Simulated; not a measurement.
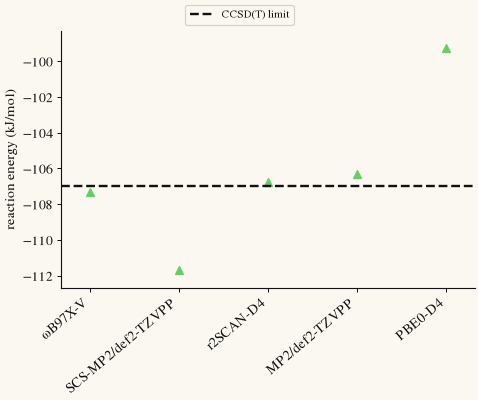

Electronic reaction energy of C₂H₉FSi₂ (C[SiH2]C[SiH2]F) + SiH₃OF (O[SiH2]F) → CH₇FOSi₂ (C[SiH2]O[SiH2]F) + CH₅FSi (C[SiH2]F) (SMILES in brackets) at several levels (functionals in def2-TZVPP unless a basis is named), isolated molecules at PBE0-D4 triple-zeta geometries, minima by their frequencies, no zero-point or thermal terms. The line is frozen-core CCSD(T) at the basis limit (MP2 extrapolated from triple and quadruple zeta, plus CCSD(T) less MP2 in a smaller set). The distance of SCS-MP2/def2-TZVPP and MP2/def2-TZVPP to the limit includes basis error.

Q: What range do the values span, the line included?

A: From −111.7 kJ/mol (SCS-MP2/def2-TZVPP) to −99.3 kJ/mol (PBE0-D4).

Q: Give the values.

A:
```csv
level,kJ/mol,less CCSD(T) limit
ωB97X-V,−107.3,−0.4
SCS-MP2/def2-TZVPP,−111.7,−4.7
r2SCAN-D4,−106.7,0.2
MP2/def2-TZVPP,−106.3,0.6
PBE0-D4,−99.3,7.7
CCSD(T) limit,−107.0,0.0
```

Known limits of this run: one conformer of each flexible molecule.
